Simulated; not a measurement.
# BiCl₃ bilayer from above and from the side

BiCl₃ bilayer; a = 6.961 Å in the plane. The picture shows the structure after relaxing cell and atoms with PBE with D3(BJ) dispersion.

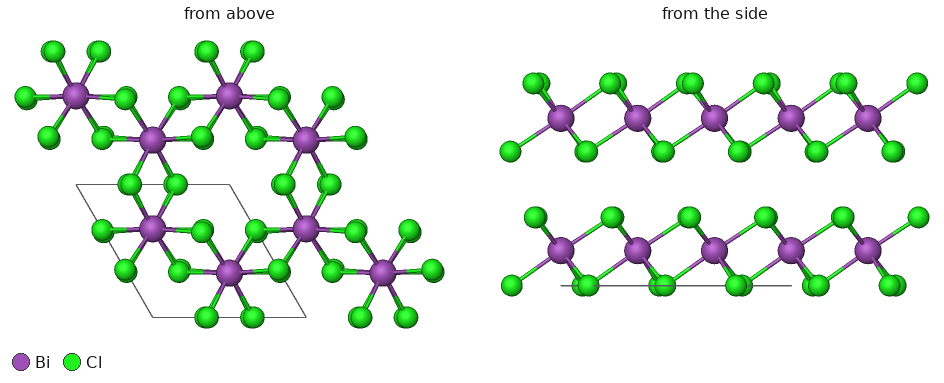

Two layers lie on one another. The gap between them, from the highest nuclei of one to the lowest of the next, measures 2.98 Å, and no bonds cross it. The closest atoms on its two sides are 3.71 Å apart. Each Bi has six Cl neighbours, 2.74 Å away, at the corners of an octahedron. Seen from above, the upper and lower neighbours of Bi show at different places, turned by about 60°, which tells the octahedron from a prism.

Measured cost: 4.6 min on 4 threads of Arm Neoverse V1, shared host (cell relaxation, PBE-D3(BJ), BiCl3, 16 atoms, k-mesh 6×6×1, cutoff 420 eV).
